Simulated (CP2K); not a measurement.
# CrH2S2 (Cr(SH)2): GFN1-xTB

Aim: the energy difference between two shapes of CrH2S2 (Cr(SH)2) at GFN1-xTB, from 2 runs. The job is set up through an ASE script.

The calculation is run with CP2K 2026.2.

5 further runs of the same task are left out: 1 that didn't finish, 4 set aside as unsound or not needed.

### 1 The system as given

CrH2S2: 5 atoms, total charge 0, spin state quintet. SMILES: `[SH][Cr][SH]`. The shape comes from GFN2-xTB, which is rough for such elements, and wasn't checked as a minimum. This is one conformer, not always the lowest.

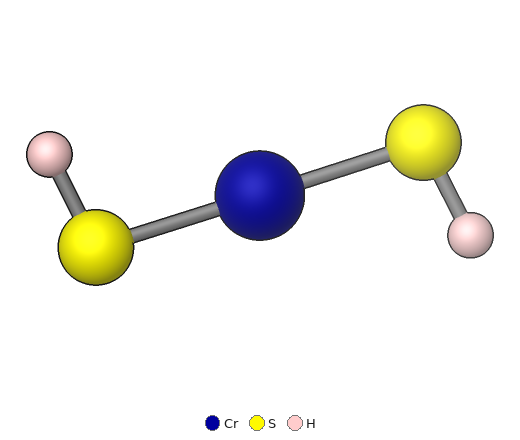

Viewed from a chosen angle; chromium blue, sulfur yellow, hydrogen pink.

### 2 Energy and forces at GFN1-xTB

molecule.xyz reads:

```xyz
5

Cr     0.006020     0.001780    -0.001780
S     -0.041000     0.044080     2.216860
H      1.185730     0.517770     2.450550
S      0.038690    -0.044670    -2.220490
H     -1.189440    -0.518950    -2.445140
```

calc.py reads:

```python
import numpy as np
from ase.io import read
from ase.calculators.cp2k import CP2K

atoms = read("molecule.xyz")
atoms.set_cell([10.4, 9.0, 12.9])
atoms.center()
cp2k_input = """
&FORCE_EVAL
    METHOD QS
    &DFT
        CHARGE 0
        MULTIPLICITY 5
        SPIN_POLARIZED T
        &QS
            METHOD XTB
            EPS_DEFAULT 1.0E-10
            &XTB
                GFN_TYPE 1
                CHECK_ATOMIC_CHARGES F
            &END XTB
        &END QS
        &POISSON
            PERIODIC NONE
            POISSON_SOLVER ANALYTIC
        &END POISSON
        &SCF
            SCF_GUESS ATOMIC
            EPS_SCF 1.0E-07
            MAX_SCF 40
            &OT ON
                MINIMIZER DIIS
                PRECONDITIONER FULL_ALL
            &END OT
            &OUTER_SCF
                EPS_SCF 1.0E-07
                MAX_SCF 8
            &END OUTER_SCF
        &END SCF
        &PRINT
            &MOMENTS
                PERIODIC F
                REFERENCE COM
                MAX_MOMENT 1
            &END MOMENTS
            &MO_CUBES
                NLUMO 5
                NHOMO -1
                WRITE_CUBE F
            &END MO_CUBES
            &HIRSHFELD OFF
            &END HIRSHFELD
        &END PRINT
    &END DFT
    &SUBSYS
    &END SUBSYS
&END FORCE_EVAL
"""
calculator = CP2K(command="cp2k.psmp -s", label="job", inp=cp2k_input, basis_set=None, basis_set_file=None, potential_file=None, pseudo_potential=None, xc=None, cutoff=None, max_scf=None, charge=None, uks=False,
            force_eval_method=None, print_level="LOW", poisson_solver=None, stress_tensor=False)
atoms.calc = calculator
e = atoms.get_potential_energy()
f = atoms.get_forces()
print(f"energy = {e:.6f} eV")
print("forces (eV/angstrom):")
for s, v in zip(atoms.get_chemical_symbols(), f):
    print(f"{s:2s} {v[0]:10.5f} {v[1]:10.5f} {v[2]:10.5f}")
```

Command:

```console
$ OMP_NUM_THREADS=1 python calc.py
```

Output:

```text
energy = -278.868600 eV
forces (eV/angstrom):
Cr   -0.00808   -0.00262    0.00074
S     0.29544    0.09144   -0.77537
H    -0.23874   -0.09016    0.02592
S    -0.28531   -0.08828    0.77577
H     0.23669    0.08962   -0.02705
```

job.out:

```text
CP2K| version string:                                       CP2K version 2026.2
 CP2K| Input file name                                                   job.inp

[... 22 lines left out ...]
 *** WARNING in qs_kind_types.F:2330 :: Information provided in the input ***
[... 74 lines left out ...]
  Core Hamiltonian energy:                                    -10.30949551168051
[... 2 lines left out ...]
  DFTB3 3rd order energy:                                      -0.00146643542190
[... 5 lines left out ...]
  outer SCF iter =    1 RMS gradient =   0.86E-07 energy =        -10.2482329145
[... 3 lines left out ...]
 TB_DIPOLE| Ref. Point [Bohr]       9.83384356       8.50604133      12.18036685
[... 2 lines left out ...]
 TB_DIPOLE| Derivative [a.u.]       0.00000000       0.00000000       0.00000000
[... 40 lines left out ...]
 -------------------------------------------------------------------------------
```

It took 2.2 s on 1 thread of Intel Xeon Platinum 8488C (Sapphire Rapids), shared host; peak memory 0.19 GiB.

### 3 The distorted shape, same level

molecule.xyz reads:

```xyz
5

Cr    -0.105989    -0.068762    -0.021070
S     -0.141487     0.097333     2.370106
H      1.295729     0.447435     2.553755
S      0.013678    -0.117443    -2.109106
H     -1.261302    -0.362177    -2.467982
```

calc.py reads:

```python
import numpy as np
from ase.io import read
from ase.calculators.cp2k import CP2K

atoms = read("molecule.xyz")
atoms.set_cell([10.6, 8.8, 13.0])
atoms.center()
template = """
&FORCE_EVAL
    METHOD QS
    &DFT
        MULTIPLICITY 5
        UKS T
        # Quickstep
        &QS
            METHOD XTB
            EPS_DEFAULT 1.0E-10
            &XTB
                GFN_TYPE 1
                CHECK_ATOMIC_CHARGES F
            &END XTB
        &END QS
        # cluster boundary conditions
        &POISSON
            PERIODIC NONE
            POISSON_SOLVER ANALYTIC
        &END POISSON
        # SCF settings
        &SCF
            SCF_GUESS ATOMIC
            EPS_SCF 1.0E-07
            MAX_SCF 40
            &OT
                MINIMIZER DIIS
                PRECONDITIONER FULL_ALL
            &END OT
            &OUTER_SCF
                EPS_SCF 1.0E-07
                MAX_SCF 8
            &END OUTER_SCF
        &END SCF
        # extra output
        &PRINT
            &MOMENTS
                PERIODIC F
                REFERENCE COM
                MAX_MOMENT 1
            &END MOMENTS
            &MO_CUBES
                NLUMO 5
                NHOMO -1
                WRITE_CUBE F
            &END MO_CUBES
            &HIRSHFELD OFF
            &END HIRSHFELD
        &END PRINT
    &END DFT
    # atoms, cell and kinds
    &SUBSYS
    &END SUBSYS
&END FORCE_EVAL
"""
cp2k = CP2K(command="cp2k.psmp -s", label="run", inp=template, basis_set=None, basis_set_file=None, potential_file=None, pseudo_potential=None, xc=None, cutoff=None, max_scf=None, charge=None, uks=False,
            force_eval_method=None, print_level="LOW", poisson_solver=None, stress_tensor=False)
atoms.calc = cp2k
print("E / eV:", round(atoms.get_potential_energy(), 6))
forces = atoms.get_forces()
print(np.array2string(forces, precision=5, suppress_small=True))
print("largest force / (eV/A): %.4f" % np.linalg.norm(forces, axis=1).max())
```

Command:

```console
$ OMP_NUM_THREADS=1 python calc.py
```

Output:

```text
E / eV: -278.417763
[[ 0.0321   0.14429  2.38009]
 [ 2.44187  0.49485 -1.22416]
 [-2.45493 -0.61222 -0.37   ]
 [-0.54358 -0.11333 -0.83407]
 [ 0.52454  0.08639  0.04814]]
largest force / (eV/A): 2.7760
```

run.out:

```text
CP2K| version string:                                       CP2K version 2026.2
 CP2K| Input file name                                                   run.inp

[... 19 lines left out ...]
 *** WARNING in qs_kind_types.F:2330 :: Information provided in the input ***
[... 78 lines left out ...]
  Repulsive potential energy:                                   0.02964993691090
[... 5 lines left out ...]
  Total energy:                                               -10.23166496869991
[... 25 lines left out ...]
  Core Hamiltonian energy:                                    -10.28852594114328
[... 3 lines left out ...]
  Dispersion energy:                                           -0.00174758202449
[... 7 lines left out ...]
 TB_DIPOLE| Dipole type                                             non-periodic
[... 3 lines left out ...]
 TB_DIPOLE| Derivative [a.u.]       0.00000000       0.00000000       0.00000000
[... 40 lines left out ...]
 -------------------------------------------------------------------------------
```

Run time: 2.4 s. Hardware: 1 thread of Intel Xeon Platinum 8488C (Sapphire Rapids), shared host; peak memory 0.19 GiB.

### 4 What came out

At GFN1-xTB:

| quantity | value |
| --- | --- |
| first shape: total energy | -10.24823 Eh |
| first shape: dipole moment (from atomic charges alone) | 0.01 D |
| first shape: HOMO energy (highest over α and β) | -9.85 eV |
| first shape: dispersion energy | -4.63 kJ/mol |
| distorted shape: total energy | -10.23166 Eh |
| distorted shape: dipole moment (from atomic charges alone) | 0.82 D |
| distorted shape: HOMO energy (highest over α and β) | -9.88 eV |
| distorted shape: dispersion energy | -4.59 kJ/mol |
| energy change with the atoms displaced | 0.451 eV |

With the atoms displaced the energy rises by 0.45 eV (43.5 kJ/mol). The first shape isn't relaxed at this level, so the change isn't measured from a minimum. The dipole (distorted shape) comes from point charges on the atoms alone, without atomic dipoles, so it is partial.
